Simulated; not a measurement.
## Run report: CH₅FGeOSi, molecular dynamics (part 1 of 4)

The run: molecular dynamics of CH₅FGeOSi. Method and program: RKS PBE0/def2-SVP.

It belongs to a series of runs on one base structure; here: dynamics from the highest image of the converged band.

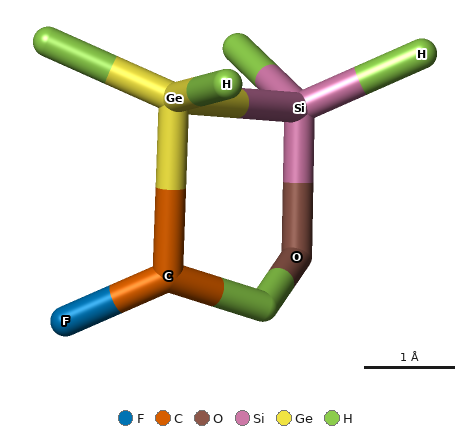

*The structure as given in the input (stick view, seen at a tilt). Sticks mark near contacts.*

Input file
```yaml
crystal:
  periodic: [false, false, false]
  atoms:
    - { symbol: F, position_ang: [-1.795088, 1.612651, -0.628664] }
    - { symbol: C, position_ang: [-0.799777, 1.314344, 0.138925] }
    - { symbol: O, position_ang: [-1.076026, -0.609475, 1.230521] }
    - { symbol: Si, position_ang: [0.190278, -1.356526, 0.462463] }
    - { symbol: Ge, position_ang: [0.866556, 0.599229, -0.744576] }
    - { symbol: H, position_ang: [-1.037705, 0.601328, 1.20244] }
    - { symbol: H, position_ang: [1.225123, -1.943519, 1.368385] }
    - { symbol: H, position_ang: [-0.25459, -2.412483, -0.496684] }
    - { symbol: H, position_ang: [2.017126, 1.491346, -0.254361] }
    - { symbol: H, position_ang: [0.747203, 0.651804, -2.275449] }
basis:
  gaussian: { orbitals: def2-SVP }
hamiltonian:
  xc: pbe0
md:
  timestep: 0.5
  n_steps: 200
  ensemble: nve
  temperature: 100.0
  initial_velocities: maxwell_boltzmann
  seed: 3638
```

Machine: 2 threads of AMD EPYC (Zen 3), 24 GiB of memory available, shared host.

Launched with:
```bash
dft run input.yaml --threads 2 --pin off --max-ram 3072MiB --backend cpu --events-out ev --progress --plain --runs-dir out
```

The program's output
```
Engine: dft, x86_64-unknown-linux-gnu
Functional definition: PBE0
  parameter a = 0.25
  parameter kappa = 0.804
  parameter beta = 0.06672455060314922
  exchange = (1 - a)*pbe_x(kappa = kappa, mu = beta*pi^2/3) + a*exact_x
  correlation = pbe_c(beta = beta)
1235 factors; integrals over basis functions are off by at most 2.7e-4 eV
mean field evaluation 1: about -70238.7195 eV, gradient 5.3e1 eV
mean field evaluation 2: about -70178.4808 eV, gradient 1.6e2 eV
mean field evaluation 4: about -70243.8649 eV, gradient 1.1e1 eV
mean field evaluation 8: about -70244.1947 eV, gradient 3.4e-1 eV
mean field evaluation 16: about -70244.1951 eV, gradient 2.0e-4 eV
mean field -70244.19506712 eV, -2581.4265554911 hartree, gradient 4.7e-5 eV, S^2 0.000000; 0 other end points of the search recorded, 0 dependent functions left out
the calculation of the forces begins
reference -70244.19509375 eV, -2581.4265564697 hartree; 37, 37 occupied and 80, 80 virtual orbitals, 1235 factors
md step     0: t =     0.00 fs  T =   100.0 K  F+E_penalty+E_count = -70244.19506712 eV  E_kin = 0.103408 eV  conserved = -70244.09165912 eV  (29 SCF iters)
these checks for a lower state are left out or cut short: starts, cluster_reference, orbital_swaps, neighbouring_geometries, increment
1235 factors; integrals over basis functions are off by at most 2.7e-4 eV
mean field -70244.19451136 eV, -2581.4265350674 hartree, gradient 1.6e-5 eV, S^2 0.000000; 0 other end points of the search recorded, 0 dependent functions left out
the calculation of the forces begins
reference -70244.19453797 eV, -2581.4265360451 hartree; 37, 37 occupied and 80, 80 virtual orbitals, 1235 factors
md step     1: t =     0.50 fs  T =    99.5 K  F+E_penalty+E_count = -70244.19451136 eV  E_kin = 0.102854 eV  conserved = -70244.09165760 eV  (29 SCF iters)
[... from here on the SCF iterations and repeated set-up lines of each step are left out, up to the last step ...]
md step     2: t =     1.00 fs  T =    97.9 K  F+E_penalty+E_count = -70244.19285866 eV  E_kin = 0.101211 eV  conserved = -70244.09164776 eV  (29 SCF iters)
md step     3: t =     1.50 fs  T =    95.4 K  F+E_penalty+E_count = -70244.19027556 eV  E_kin = 0.098645 eV  conserved = -70244.09163066 eV  (29 SCF iters)
md step     4: t =     2.00 fs  T =    92.3 K  F+E_penalty+E_count = -70244.18704334 eV  E_kin = 0.095435 eV  conserved = -70244.09160844 eV  (29 SCF iters)
md step     5: t =     2.50 fs  T =    88.9 K  F+E_penalty+E_count = -70244.18352412 eV  E_kin = 0.091940 eV  conserved = -70244.09158392 eV  (29 SCF iters)
md step     6: t =     3.00 fs  T =    85.6 K  F+E_penalty+E_count = -70244.18011580 eV  E_kin = 0.088556 eV  conserved = -70244.09156007 eV  (30 SCF iters)
md step     7: t =     3.50 fs  T =    82.8 K  F+E_penalty+E_count = -70244.17720331 eV  E_kin = 0.085663 eV  conserved = -70244.09153984 eV  (29 SCF iters)
md step     8: t =     4.00 fs  T =    80.8 K  F+E_penalty+E_count = -70244.17511344 eV  E_kin = 0.083588 eV  conserved = -70244.09152515 eV  (29 SCF iters)
md step     9: t =     4.50 fs  T =    79.8 K  F+E_penalty+E_count = -70244.17408333 eV  E_kin = 0.082566 eV  conserved = -70244.09151694 eV  (28 SCF iters)
md step    10: t =     5.00 fs  T =    80.0 K  F+E_penalty+E_count = -70244.17424641 eV  E_kin = 0.082732 eV  conserved = -70244.09151472 eV  (29 SCF iters)
md step    11: t =     5.50 fs  T =    81.4 K  F+E_penalty+E_count = -70244.17563991 eV  E_kin = 0.084123 eV  conserved = -70244.09151694 eV  (29 SCF iters)
md step    12: t =     6.00 fs  T =    83.9 K  F+E_penalty+E_count = -70244.17823152 eV  E_kin = 0.086710 eV  conserved = -70244.09152103 eV  (29 SCF iters)
md step    13: t =     6.50 fs  T =    87.5 K  F+E_penalty+E_count = -70244.18196134 eV  E_kin = 0.090438 eV  conserved = -70244.09152334 eV  (29 SCF iters)
md step    14: t =     7.00 fs  T =    92.1 K  F+E_penalty+E_count = -70244.18679434 eV  E_kin = 0.095274 eV  conserved = -70244.09152075 eV  (30 SCF iters)
md step    15: t =     7.50 fs  T =    97.9 K  F+E_penalty+E_count = -70244.19277255 eV  E_kin = 0.101262 eV  conserved = -70244.09151036 eV  (30 SCF iters)
md step    16: t =     8.00 fs  T =   105.0 K  F+E_penalty+E_count = -70244.20006246 eV  E_kin = 0.108572 eV  conserved = -70244.09149015 eV  (30 SCF iters)
md step    17: t =     8.50 fs  T =   113.7 K  F+E_penalty+E_count = -70244.20898923 eV  E_kin = 0.117530 eV  conserved = -70244.09145921 eV  (32 SCF iters)
md step    18: t =     9.00 fs  T =   124.4 K  F+E_penalty+E_count = -70244.22005284 eV  E_kin = 0.128634 eV  conserved = -70244.09141890 eV  (33 SCF iters)
md step    19: t =     9.50 fs  T =   137.8 K  F+E_penalty+E_count = -70244.23391650 eV  E_kin = 0.142546 eV  conserved = -70244.09137077 eV  (31 SCF iters)
md step    20: t =    10.00 fs  T =   154.8 K  F+E_penalty+E_count = -70244.25137125 eV  E_kin = 0.160051 eV  conserved = -70244.09132011 eV  (32 SCF iters)
md step    21: t =    10.50 fs  T =   176.0 K  F+E_penalty+E_count = -70244.27326263 eV  E_kin = 0.181989 eV  conserved = -70244.09127373 eV  (32 SCF iters)
md step    22: t =    11.00 fs  T =   202.3 K  F+E_penalty+E_count = -70244.30038907 eV  E_kin = 0.209149 eV  conserved = -70244.09124035 eV  (32 SCF iters)
md step    23: t =    11.50 fs  T =   234.2 K  F+E_penalty+E_count = -70244.33337673 eV  E_kin = 0.242149 eV  conserved = -70244.09122810 eV  (32 SCF iters)
md step    24: t =    12.00 fs  T =   272.0 K  F+E_penalty+E_count = -70244.37255725 eV  E_kin = 0.281315 eV  conserved = -70244.09124247 eV  (32 SCF iters)
md step    25: t =    12.50 fs  T =   315.8 K  F+E_penalty+E_count = -70244.41788523 eV  E_kin = 0.326602 eV  conserved = -70244.09128293 eV  (32 SCF iters)
md step    26: t =    13.00 fs  T =   365.2 K  F+E_penalty+E_count = -70244.46894308 eV  E_kin = 0.377603 eV  conserved = -70244.09134012 eV  (33 SCF iters)
md step    27: t =    13.50 fs  T =   419.4 K  F+E_penalty+E_count = -70244.52506705 eV  E_kin = 0.433669 eV  conserved = -70244.09139777 eV  (34 SCF iters)
md step    28: t =    14.00 fs  T =   477.8 K  F+E_penalty+E_count = -70244.58556989 eV  E_kin = 0.494130 eV  conserved = -70244.09143976 eV  (33 SCF iters)
md step    29: t =    14.50 fs  T =   540.1 K  F+E_penalty+E_count = -70244.64995030 eV  E_kin = 0.558484 eV  conserved = -70244.09146656 eV  (32 SCF iters)
md step    30: t =    15.00 fs  T =   605.7 K  F+E_penalty+E_count = -70244.71789519 eV  E_kin = 0.626393 eV  conserved = -70244.09150242 eV  (34 SCF iters)
md step    31: t =    15.50 fs  T =   674.4 K  F+E_penalty+E_count = -70244.78895561 eV  E_kin = 0.697364 eV  conserved = -70244.09159201 eV  (33 SCF iters)
md step    32: t =    16.00 fs  T =   744.8 K  F+E_penalty+E_count = -70244.86197592 eV  E_kin = 0.770202 eV  conserved = -70244.09177406 eV  (33 SCF iters)
md step    33: t =    16.50 fs  T =   814.8 K  F+E_penalty+E_count = -70244.93463052 eV  E_kin = 0.842578 eV  conserved = -70244.09205239 eV  (32 SCF iters)
md step    34: t =    17.00 fs  T =   881.0 K  F+E_penalty+E_count = -70245.00345475 eV  E_kin = 0.911071 eV  conserved = -70244.09238409 eV  (32 SCF iters)
md step    35: t =    17.50 fs  T =   939.8 K  F+E_penalty+E_count = -70245.06450316 eV  E_kin = 0.971809 eV  conserved = -70244.09269435 eV  (33 SCF iters)
md step    36: t =    18.00 fs  T =   987.8 K  F+E_penalty+E_count = -70245.11438912 eV  E_kin = 1.021475 eV  conserved = -70244.09291452 eV  (33 SCF iters)
md step    37: t =    18.50 fs  T =  1023.3 K  F+E_penalty+E_count = -70245.15119102 eV  E_kin = 1.058177 eV  conserved = -70244.09301374 eV  (33 SCF iters)
md step    38: t =    19.00 fs  T =  1046.2 K  F+E_penalty+E_count = -70245.17482496 eV  E_kin = 1.081829 eV  conserved = -70244.09299613 eV  (30 SCF iters)
md step    39: t =    19.50 fs  T =  1057.9 K  F+E_penalty+E_count = -70245.18686519 eV  E_kin = 1.093969 eV  conserved = -70244.09289591 eV  (33 SCF iters)
md step    40: t =    20.00 fs  T =  1061.1 K  F+E_penalty+E_count = -70245.18997747 eV  E_kin = 1.097222 eV  conserved = -70244.09275540 eV  (33 SCF iters)
md step    41: t =    20.50 fs  T =  1058.6 K  F+E_penalty+E_count = -70245.18725078 eV  E_kin = 1.094640 eV  conserved = -70244.09261062 eV  (33 SCF iters)
md step    42: t =    21.00 fs  T =  1053.2 K  F+E_penalty+E_count = -70245.18162617 eV  E_kin = 1.089138 eV  conserved = -70244.09248841 eV  (33 SCF iters)
md step    43: t =    21.50 fs  T =  1047.4 K  F+E_penalty+E_count = -70245.17549092 eV  E_kin = 1.083087 eV  conserved = -70244.09240381 eV  (33 SCF iters)
md step    44: t =    22.00 fs  T =  1042.6 K  F+E_penalty+E_count = -70245.17045113 eV  E_kin = 1.078088 eV  conserved = -70244.09236323 eV  (33 SCF iters)
md step    45: t =    22.50 fs  T =  1039.5 K  F+E_penalty+E_count = -70245.16724306 eV  E_kin = 1.074876 eV  conserved = -70244.09236705 eV  (33 SCF iters)
md step    46: t =    23.00 fs  T =  1038.0 K  F+E_penalty+E_count = -70245.16574398 eV  E_kin = 1.073334 eV  conserved = -70244.09241015 eV  (33 SCF iters)
md step    47: t =    23.50 fs  T =  1037.2 K  F+E_penalty+E_count = -70245.16506821 eV  E_kin = 1.072584 eV  conserved = -70244.09248387 eV  (32 SCF iters)
md step    48: t =    24.00 fs  T =  1035.9 K  F+E_penalty+E_count = -70245.16373873 eV  E_kin = 1.071168 eV  conserved = -70244.09257108 eV  (32 SCF iters)
md step    49: t =    24.50 fs  T =  1032.1 K  F+E_penalty+E_count = -70245.15997030 eV  E_kin = 1.067323 eV  conserved = -70244.09264697 eV  (33 SCF iters)
md step    50: t =    25.00 fs  T =  1024.5 K  F+E_penalty+E_count = -70245.15208713 eV  E_kin = 1.059409 eV  conserved = -70244.09267817 eV  (32 SCF iters)
md step    51: t =    25.50 fs  T =  1012.0 K  F+E_penalty+E_count = -70245.13908043 eV  E_kin = 1.046455 eV  conserved = -70244.09262552 eV  (33 SCF iters)
md step    52: t =    26.00 fs  T =   994.9 K  F+E_penalty+E_count = -70245.12125462 eV  E_kin = 1.028802 eV  conserved = -70244.09245244 eV  (33 SCF iters)
md step    53: t =    26.50 fs  T =   975.4 K  F+E_penalty+E_count = -70245.10081655 eV  E_kin = 1.008673 eV  conserved = -70244.09214351 eV  (32 SCF iters)
md step    54: t =    27.00 fs  T =   957.8 K  F+E_penalty+E_count = -70245.08213112 eV  E_kin = 0.990407 eV  conserved = -70244.09172453 eV  (32 SCF iters)
md step    55: t =    27.50 fs  T =   947.8 K  F+E_penalty+E_count = -70245.07133498 eV  E_kin = 0.980064 eV  conserved = -70244.09127117 eV  (32 SCF iters)
md step    56: t =    28.00 fs  T =   951.8 K  F+E_penalty+E_count = -70245.07517782 eV  E_kin = 0.984285 eV  conserved = -70244.09089301 eV  (32 SCF iters)
md step    57: t =    28.50 fs  T =   975.4 K  F+E_penalty+E_count = -70245.09934518 eV  E_kin = 1.008654 eV  conserved = -70244.09069135 eV  (29 SCF iters)
md step    58: t =    29.00 fs  T =  1021.4 K  F+E_penalty+E_count = -70245.14691334 eV  E_kin = 1.056205 eV  conserved = -70244.09070791 eV  (32 SCF iters)
md step    59: t =    29.50 fs  T =  1089.6 K  F+E_penalty+E_count = -70245.21767474 eV  E_kin = 1.126768 eV  conserved = -70244.09090705 eV  (32 SCF iters)
md step    60: t =    30.00 fs  T =  1177.3 K  F+E_penalty+E_count = -70245.30863340 eV  E_kin = 1.217434 eV  conserved = -70244.09119989 eV  (32 SCF iters)
md step    61: t =    30.50 fs  T =  1280.2 K  F+E_penalty+E_count = -70245.41533167 eV  E_kin = 1.323839 eV  conserved = -70244.09149228 eV  (32 SCF iters)
md step    62: t =    31.00 fs  T =  1394.1 K  F+E_penalty+E_count = -70245.53329362 eV  E_kin = 1.441569 eV  conserved = -70244.09172510 eV  (31 SCF iters)
md step    63: t =    31.50 fs  T =  1515.4 K  F+E_penalty+E_count = -70245.65897670 eV  E_kin = 1.567092 eV  conserved = -70244.09188505 eV  (30 SCF iters)
md step    64: t =    32.00 fs  T =  1642.1 K  F+E_penalty+E_count = -70245.79002665 eV  E_kin = 1.698033 eV  conserved = -70244.09199413 eV  (30 SCF iters)
md step    65: t =    32.50 fs  T =  1772.5 K  F+E_penalty+E_count = -70245.92497367 eV  E_kin = 1.832883 eV  conserved = -70244.09209066 eV  (30 SCF iters)
md step    66: t =    33.00 fs  T =  1905.5 K  F+E_penalty+E_count = -70246.06265032 eV  E_kin = 1.970437 eV  conserved = -70244.09221360 eV  (30 SCF iters)
md step    67: t =    33.50 fs  T =  2039.7 K  F+E_penalty+E_count = -70246.20157664 eV  E_kin = 2.109181 eV  conserved = -70244.09239527 eV  (30 SCF iters)
md step    68: t =    34.00 fs  T =  2172.7 K  F+E_penalty+E_count = -70246.33945347 eV  E_kin = 2.246795 eV  conserved = -70244.09265810 eV  (30 SCF iters)
md step    69: t =    34.50 fs  T =  2301.4 K  F+E_penalty+E_count = -70246.47282163 eV  E_kin = 2.379810 eV  conserved = -70244.09301198 eV  (30 SCF iters)
md step    70: t =    35.00 fs  T =  2420.9 K  F+E_penalty+E_count = -70246.59690559 eV  E_kin = 2.503449 eV  conserved = -70244.09345647 eV  (30 SCF iters)
md step    71: t =    35.50 fs  T =  2525.6 K  F+E_penalty+E_count = -70246.70564227 eV  E_kin = 2.611663 eV  conserved = -70244.09397923 eV  (30 SCF iters)
md step    72: t =    36.00 fs  T =  2608.5 K  F+E_penalty+E_count = -70246.79190973 eV  E_kin = 2.697356 eV  conserved = -70244.09455353 eV  (30 SCF iters)
md step    73: t =    36.50 fs  T =  2662.1 K  F+E_penalty+E_count = -70246.84797332 eV  E_kin = 2.752834 eV  conserved = -70244.09513908 eV  (30 SCF iters)
md step    74: t =    37.00 fs  T =  2679.2 K  F+E_penalty+E_count = -70246.86615912 eV  E_kin = 2.770482 eV  conserved = -70244.09567686 eV  (30 SCF iters)
md step    75: t =    37.50 fs  T =  2653.3 K  F+E_penalty+E_count = -70246.83978899 eV  E_kin = 2.743696 eV  conserved = -70244.09609291 eV  (30 SCF iters)
md step    76: t =    38.00 fs  T =  2580.1 K  F+E_penalty+E_count = -70246.76432882 eV  E_kin = 2.668025 eV  conserved = -70244.09630335 eV  (29 SCF iters)
md step    77: t =    38.50 fs  T =  2458.6 K  F+E_penalty+E_count = -70246.63865359 eV  E_kin = 2.542429 eV  conserved = -70244.09622435 eV  (27 SCF iters)
md step    78: t =    39.00 fs  T =  2292.4 K  F+E_penalty+E_count = -70246.46626457 eV  E_kin = 2.370475 eV  conserved = -70244.09578922 eV  (30 SCF iters)
md step    79: t =    39.50 fs  T =  2090.0 K  F+E_penalty+E_count = -70246.25617744 eV  E_kin = 2.161201 eV  conserved = -70244.09497615 eV  (29 SCF iters)
md step    80: t =    40.00 fs  T =  1865.7 K  F+E_penalty+E_count = -70246.02313041 eV  E_kin = 1.929308 eV  conserved = -70244.09382283 eV  (30 SCF iters)
md step    81: t =    40.50 fs  T =  1638.5 K  F+E_penalty+E_count = -70245.78683835 eV  E_kin = 1.694391 eV  conserved = -70244.09244727 eV  (30 SCF iters)
md step    82: t =    41.00 fs  T =  1430.3 K  F+E_penalty+E_count = -70245.57005135 eV  E_kin = 1.479003 eV  conserved = -70244.09104799 eV  (30 SCF iters)
md step    83: t =    41.50 fs  T =  1262.6 K  F+E_penalty+E_count = -70245.39545285 eV  E_kin = 1.305581 eV  conserved = -70244.08987141 eV  (30 SCF iters)
md step    84: t =    42.00 fs  T =  1153.4 K  F+E_penalty+E_count = -70245.28189329 eV  E_kin = 1.192741 eV  conserved = -70244.08915265 eV  (30 SCF iters)
md step    85: t =    42.50 fs  T =  1113.9 K  F+E_penalty+E_count = -70245.24086366 eV  E_kin = 1.151822 eV  conserved = -70244.08904177 eV  (30 SCF iters)
md step    86: t =    43.00 fs  T =  1145.7 K  F+E_penalty+E_count = -70245.27427395 eV  E_kin = 1.184726 eV  conserved = -70244.08954822 eV  (29 SCF iters)
md step    87: t =    43.50 fs  T =  1241.5 K  F+E_penalty+E_count = -70245.37431271 eV  E_kin = 1.283774 eV  conserved = -70244.09053828 eV  (30 SCF iters)
md step    88: t =    44.00 fs  T =  1386.4 K  F+E_penalty+E_count = -70245.52544630 eV  E_kin = 1.433662 eV  conserved = -70244.09178410 eV  (29 SCF iters)
md step    89: t =    44.50 fs  T =  1561.6 K  F+E_penalty+E_count = -70245.70784429 eV  E_kin = 1.614806 eV  conserved = -70244.09303805 eV  (29 SCF iters)
md step    90: t =    45.00 fs  T =  1747.4 K  F+E_penalty+E_count = -70245.90110543 eV  E_kin = 1.806998 eV  conserved = -70244.09410753 eV  (29 SCF iters)
md step    91: t =    45.50 fs  T =  1926.7 K  F+E_penalty+E_count = -70246.08723328 eV  E_kin = 1.992346 eV  conserved = -70244.09488762 eV  (29 SCF iters)
md step    92: t =    46.00 fs  T =  2085.9 K  F+E_penalty+E_count = -70246.25233192 eV  E_kin = 2.156974 eV  conserved = -70244.09535837 eV  (29 SCF iters)
md step    93: t =    46.50 fs  T =  2216.0 K  F+E_penalty+E_count = -70246.38704535 eV  E_kin = 2.291490 eV  conserved = -70244.09555488 eV  (30 SCF iters)
md step    94: t =    47.00 fs  T =  2311.8 K  F+E_penalty+E_count = -70246.48614091 eV  E_kin = 2.390604 eV  conserved = -70244.09553656 eV  (30 SCF iters)
md step    95: t =    47.50 fs  T =  2371.5 K  F+E_penalty+E_count = -70246.54771011 eV  E_kin = 2.452350 eV  conserved = -70244.09535987 eV  (30 SCF iters)
md step    96: t =    48.00 fs  T =  2395.7 K  F+E_penalty+E_count = -70246.57238667 eV  E_kin = 2.477310 eV  conserved = -70244.09507627 eV  (27 SCF iters)
md step    97: t =    48.50 fs  T =  2386.7 K  F+E_penalty+E_count = -70246.56270340 eV  E_kin = 2.468004 eV  conserved = -70244.09469904 eV  (29 SCF iters)
md step    98: t =    49.00 fs  T =  2348.4 K  F+E_penalty+E_count = -70246.52268712 eV  E_kin = 2.428416 eV  conserved = -70244.09427146 eV  (29 SCF iters)
md step    99: t =    49.50 fs  T =  2285.6 K  F+E_penalty+E_count = -70246.45732891 eV  E_kin = 2.363490 eV  conserved = -70244.09383856 eV  (30 SCF iters)
md step   100: t =    50.00 fs  T =  2203.4 K  F+E_penalty+E_count = -70246.37191976 eV  E_kin = 2.278461 eV  conserved = -70244.09345866 eV  (29 SCF iters)
md step   101: t =    50.50 fs  T =  2106.3 K  F+E_penalty+E_count = -70246.27121891 eV  E_kin = 2.178038 eV  conserved = -70244.09318099 eV  (30 SCF iters)
md step   102: t =    51.00 fs  T =  1997.7 K  F+E_penalty+E_count = -70246.15875394 eV  E_kin = 2.065734 eV  conserved = -70244.09302006 eV  (30 SCF iters)
md step   103: t =    51.50 fs  T =  1879.6 K  F+E_penalty+E_count = -70246.03660748 eV  E_kin = 1.943661 eV  conserved = -70244.09294629 eV  (30 SCF iters)
md step   104: t =    52.00 fs  T =  1753.2 K  F+E_penalty+E_count = -70245.90582892 eV  E_kin = 1.812931 eV  conserved = -70244.09289747 eV  (30 SCF iters)
md step   105: t =    52.50 fs  T =  1619.3 K  F+E_penalty+E_count = -70245.76727333 eV  E_kin = 1.674459 eV  conserved = -70244.09281482 eV  (30 SCF iters)
md step   106: t =    53.00 fs  T =  1479.3 K  F+E_penalty+E_count = -70245.62242427 eV  E_kin = 1.529761 eV  conserved = -70244.09266345 eV  (30 SCF iters)
```

Time and hardware: the PBE0/def2-SVP dynamics run behind this (10 atoms in its input) needed 12 min (wall time) on 2 threads of AMD EPYC 7B13 (Zen 3). The machine was shared with other jobs. The program was a development build.
